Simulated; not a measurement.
## Electronic structure of MoO2 in real space

The calculation's input:

```
crystal:
  periodic: [false, false, false]
  atoms:
    - {symbol: Mo, position_ang: [0.265408, -0.521781, 0.355159]}
    - {symbol: O, position_ang: [-1.349147, -0.207250, 0.043683]}
    - {symbol: O, position_ang: [1.083739, 0.729041, -0.398842]}
basis:
  gaussian: {orbitals: def2-TZVP, initial_orbitals: start.molden}
hamiltonian: {xc: pbe0, dispersion: d4}
output: {orbitals: {seedname: orbitals}}
```

Command:

```sh
dft run in.yaml --threads 4 --pin off --events-out ev --progress --plain --max-ram 3916MiB
```

Geometry: r2SCAN-D4/def2-TZVP; core potentials replace the inner electrons of Mo.

These are results of RKS PBE0-D4/def2-TZVP, not measurements.

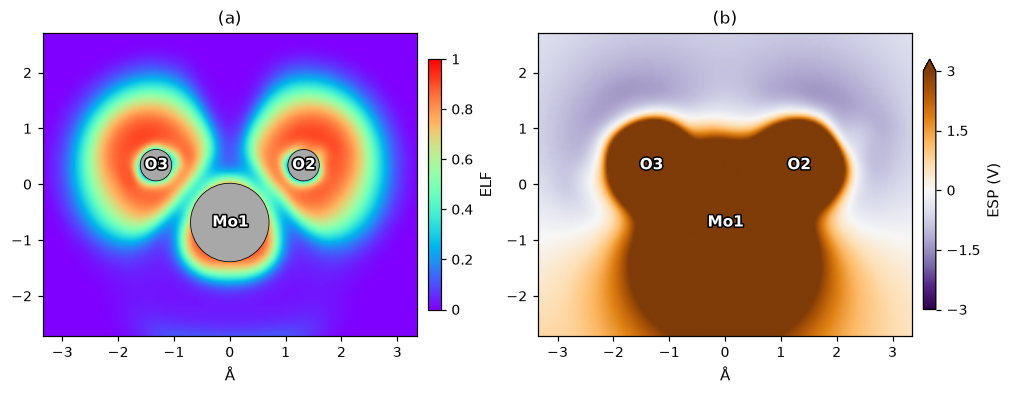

Figure 1. (a) electron localisation function; (b) molecular electrostatic potential on the molecular plane. Grey discs cover the atomic cores in the ELF map.

Question: What does the map show?

Answer:
- Atoms in the plane: Mo and O.
- Mo–O (1.67 Å): the ELF peaks at about 0.80 in the valence shell of O, 0.5 Å from its nucleus, and drops to about 0.45 between the two atoms.
- In this plane, outside the dense part of the molecule, the potential is most negative (−1.4 V) near O2 and O3.

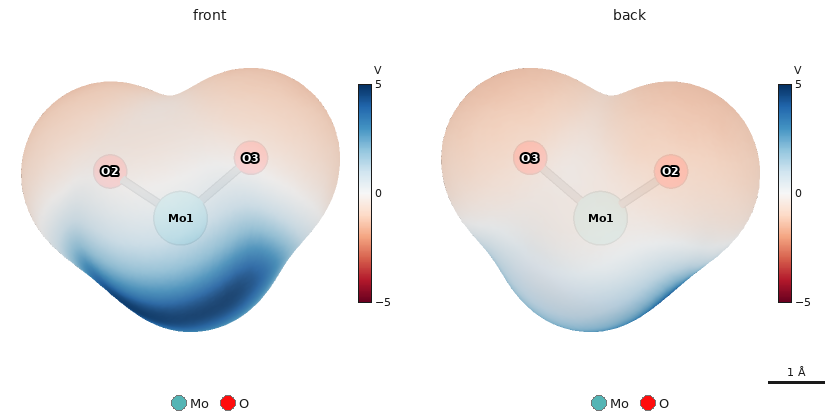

Figure 2. The electrostatic potential painted on the density surface at 0.002 e/bohr³, seen from the front and from behind; red is negative and blue positive.

Question: Where is the surface potential most negative and most positive?

Answer: The most negative region (about −1.3 V, or −30 kcal/mol for a unit charge) lies over O2 and O3, the most positive (about +4.8 V, or +111 kcal/mol for a unit charge) over Mo1.

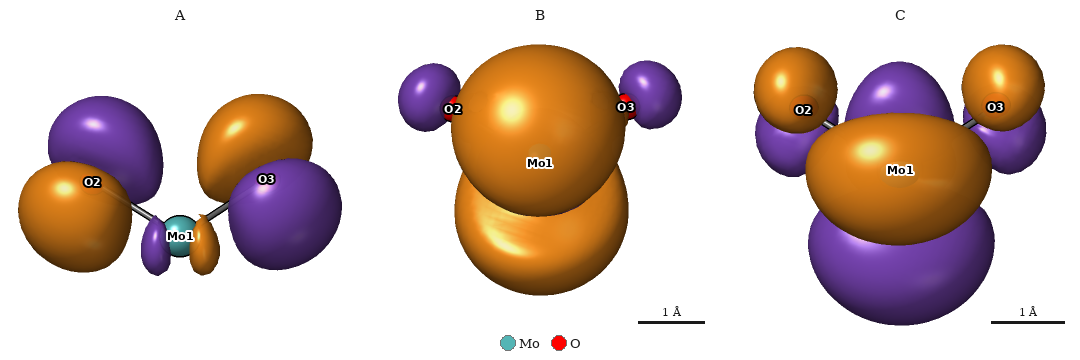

Figure 3. Three frontier orbitals at ±0.1 Å⁻³ᐟ² (orange and purple are the two phases), in no order.

Question: Order the three orbitals by energy and name them.

Answer: A is the HOMO−1 (−9.31 eV). By Hirshfeld shares it lies mainly on O2 (about 45 %) and O3 (about 45 %); it is symmetric in the molecular plane (an in-plane orbital: σ, lone-pair or in-plane π type); largely a combination of lone pairs on O2 and O3. B is the HOMO (−6.01 eV). By Hirshfeld shares it lies mainly on Mo1 (about 90 %). C is the LUMO (−3.60 eV). It lies mainly on Mo1 (about 80 %), O2 (about 10 %) and O3 (about 10 %).

Question: What is the HOMO–LUMO gap?

Answer: 2.41 eV between the orbital energies.

The PBE0-D4/def2-TZVP single point behind this (3 atoms in its input) took 1.2 s of wall time on 4 threads of Arm Neoverse V1. The host was shared, so the time is rough. The program was a development build.
